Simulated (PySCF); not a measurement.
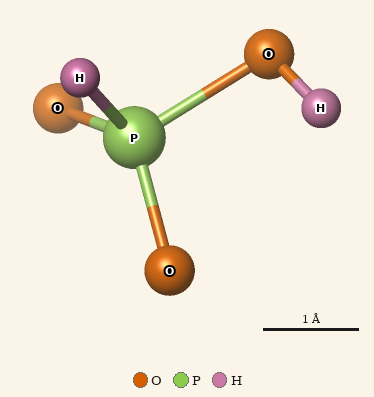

**Figure 1.** The input geometry (ball-and-stick view, seen at a tilt).

PH2O3 (charge −1): energy and gradient calculation

The run: energy and gradient calculation of PH2O3, charge −1. Method and program: HF/STO-3G, RHF (PySCF 2.14.0).

The geometry comes from this level: GFN2-xTB.

Input (input.py):
```python
# O=[PH]([O-])O
from pyscf import gto, scf

mol = gto.M(
    atom='''
O      1.350890    -2.569725     1.773187
P      0.430045    -0.694852    -0.079746
O     -1.322279    -1.421471    -2.159466
O     -0.912776     1.730384     1.422586
H      2.492776     0.658626    -1.089352
H     -2.038637     2.297038     0.132791
''',
    spin=0,
    basis='sto-3g',
    max_memory=1860,
    verbose=4,
    unit='bohr',
    charge=-1,
)

calc0 = scf.RHF(mol)
calc0.conv_tol = 1e-10
calc0.kernel()
if not calc0.converged:
    calc0 = calc0.newton().run(calc0.mo_coeff, calc0.mo_occ)

etot = calc0.e_tot
print('E(%s) = %.9f' % ('HF', etot))
grad = calc0.nuc_grad_method().kernel()
dip = calc0.dip_moment()
pop, q = calc0.mulliken_pop()
```

Machine: 1 thread of Intel Xeon @ 2.50GHz (Skylake/Cascade Lake), 189 GiB of memory available, shared host.

Command:
```bash
OMP_NUM_THREADS=1 python input.py
```

Log:
```
PySCF version 2.14.0

[INPUT] num. atoms = 6
[INPUT] num. electrons = 42
[INPUT] charge = -1
[INPUT] spin (= nelec alpha-beta = 2S) = 0
[INPUT] symmetry False subgroup None
[INPUT] Mole.unit = bohr
[INPUT] Symbol           X                Y                Z      unit          X                Y                Z       unit  Magmom
[INPUT]  1 O      0.714860202460  -1.359839908331   0.938330151100 AA    1.350890000000  -2.569725000000   1.773187000000 Bohr   0.0
[INPUT]  2 P      0.227570013670  -0.367699843362  -0.042199765862 AA    0.430045000000  -0.694852000000  -0.079746000000 Bohr   0.0
[INPUT]  3 O     -0.699719913278  -0.752210059184  -1.142740194957 AA   -1.322279000000  -1.421471000000  -2.159466000000 Bohr   0.0
[INPUT]  4 O     -0.483020257875   0.915679778941   0.752800091774 AA   -0.912776000000   1.730384000000   1.422586000000 Bohr   0.0
[INPUT]  5 H      1.319120251128   0.348529869719  -0.576460253070 AA    2.492776000000   0.658626000000  -1.089352000000 Bohr   0.0
[INPUT]  6 H     -1.078800241738   1.215540162217   0.070269971015 AA   -2.038637000000   2.297038000000   0.132791000000 Bohr   0.0

nuclear repulsion = 185.893218671475
number of shells = 16
number of NR pGTOs = 78
number of NR cGTOs = 26
basis = sto-3g
ecp = {}

******** <class 'pyscf.scf.hf.RHF'> ********
method = RHF
initial guess = minao
damping factor = 0
level_shift factor = 0
DIIS = <class 'pyscf.scf.diis.CDIIS'>
diis_start_cycle = 1
diis_space = 8
diis_damp = 0
SCF conv_tol = 1e-10
SCF conv_tol_grad = None
SCF max_cycles = 50
direct_scf = True
direct_scf_tol = 1e-13
Set gradient conv threshold to 1e-05
Initial guess from minao.
init E= -560.163269299868
  HOMO = -0.364643722697752  LUMO = 0.251197456230962  gap/eV = 16.75789
cycle= 1 E= -559.020153812927  delta_E= 1.14  |g|= 0.763  |ddm|= 3.36
  HOMO = 0.17745247990454  LUMO = 0.701255892524738  gap/eV = 14.25342
cycle= 2 E= -559.247268880076  delta_E= -0.227  |g|= 0.236  |ddm|= 1.78
  HOMO = 0.0427341060580786  LUMO = 0.766104433289546  gap/eV = 19.68391
cycle= 3 E= -559.267635058768  delta_E= -0.0204  |g|= 0.0506  |ddm|= 0.431
  HOMO = 0.0427003532054675  LUMO = 0.753022625001177  gap/eV = 19.32885
cycle= 4 E= -559.269163360832  delta_E= -0.00153  |g|= 0.0171  |ddm|= 0.124
  HOMO = 0.036920221124166  LUMO = 0.755074130861201  gap/eV = 19.54196
cycle= 5 E= -559.269413627913  delta_E= -0.00025  |g|= 0.00394  |ddm|= 0.0614
  HOMO = 0.0376407203064147  LUMO = 0.755465092746286  gap/eV = 19.53300
cycle= 6 E= -559.269427394242  delta_E= -1.38e-05  |g|= 0.000679  |ddm|= 0.0168
  HOMO = 0.0375214324655783  LUMO = 0.755503282292095  gap/eV = 19.53728
cycle= 7 E= -559.269427684618  delta_E= -2.9e-07  |g|= 0.000229  |ddm|= 0.00203
  HOMO = 0.0374779140854915  LUMO = 0.755514878124463  gap/eV = 19.53878
cycle= 8 E= -559.26942771779  delta_E= -3.32e-08  |g|= 6.86e-05  |ddm|= 0.000595
  HOMO = 0.0374779990471475  LUMO = 0.755508421534978  gap/eV = 19.53860
cycle= 9 E= -559.269427722436  delta_E= -4.65e-09  |g|= 1.42e-05  |ddm|= 0.000293
  HOMO = 0.0374773441365717  LUMO = 0.755511324122973  gap/eV = 19.53870
cycle= 10 E= -559.269427722635  delta_E= -1.99e-10  |g|= 3.87e-06  |ddm|= 5.96e-05
  HOMO = 0.0374759733145882  LUMO = 0.755510946066405  gap/eV = 19.53873
cycle= 11 E= -559.269427722651  delta_E= -1.6e-11  |g|= 9.27e-07  |ddm|= 1.61e-05
  HOMO = 0.0374759321981806  LUMO = 0.755510928433892  gap/eV = 19.53873
```

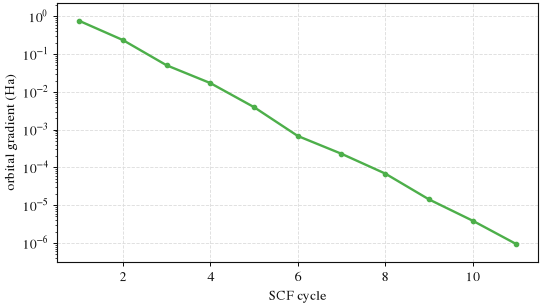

**Figure 2.** Convergence of the self-consistent field: orbital gradient against the SCF cycle. The residual falls at every step.

```
Extra cycle  E= -559.269427722651  delta_E=    0  |g|= 4.8e-07  |ddm|= 2.39e-06
converged SCF energy = -559.269427722651
E(HF) = -559.269427723

******** <class 'pyscf.grad.rhf.Gradients'> for <class 'pyscf.scf.hf.RHF'> ********
unit = Eh/Bohr
--------------- RHF gradients ---------------
         x                y                z
0 O    -0.0375836475     0.0659068558    -0.0752017263
1 P    -0.0354410480    -0.0320271422     0.0142072937
2 O     0.0601057580     0.0148401056     0.0709658795
3 O    -0.0141844455    -0.0138917540    -0.0391618794
4 H    -0.0089741766    -0.0112846344     0.0030573133
5 H     0.0360775595    -0.0235434308     0.0261331192
----------------------------------------------

WARN: System has nonzero charge -1; the dipole moment is origin-dependent.
Location of origin: [0. 0. 0.]

Dipole moment(X, Y, Z, Debye): -0.07794,  4.00875, -0.82196
 ** Mulliken pop  **
pop of  0 O 1s            1.99859
pop of  0 O 2s            1.92287
pop of  0 O 2px           1.76700
pop of  0 O 2py           1.51675
pop of  0 O 2pz           1.53488
pop of  1 P 1s            1.99971
pop of  1 P 2s            1.99032
pop of  1 P 3s            1.27045
pop of  1 P 2px           1.97551
pop of  1 P 2py           1.97514
pop of  1 P 2pz           1.97707
pop of  1 P 3px           0.90316
pop of  1 P 3py           0.85777
pop of  1 P 3pz           0.89339
pop of  2 O 1s            1.99863
pop of  2 O 2s            1.92408
pop of  2 O 2px           1.54851
pop of  2 O 2py           1.80726
pop of  2 O 2pz           1.47179
pop of  3 O 1s            1.99804
pop of  3 O 2s            1.86189
pop of  3 O 2px           1.55162
pop of  3 O 2py           1.57810
pop of  3 O 2pz           1.52854
pop of  4 H 1s            1.26358
pop of  5 H 1s            0.88536
 ** Mulliken atomic charges  **
charge of    0O =     -0.74008
charge of    1P =      1.15747
charge of    2O =     -0.75027
charge of    3O =     -0.51818
charge of    4H =     -0.26358
charge of    5H =      0.11464
```

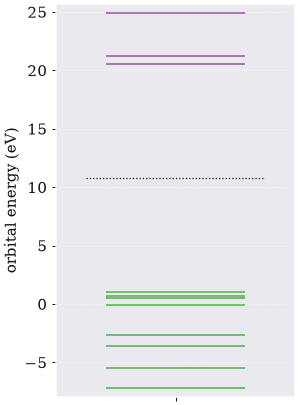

**Figure 3.** Orbital energies near the frontier; the dotted line parts filled from empty levels, and levels within 0.02 eV of each other stand side by side. Highest filled 1.02 eV, lowest empty 20.56 eV, 19.54 eV apart.

Results in brief:

- outcome: converged
- total energy: −559.269428 hartree
- basis functions: 26
- largest force: 5.493 eV/Å
- HOMO: 1.02 eV
- LUMO: 20.56 eV
- wall time: 2.9 s
- peak memory: 0.12 GiB
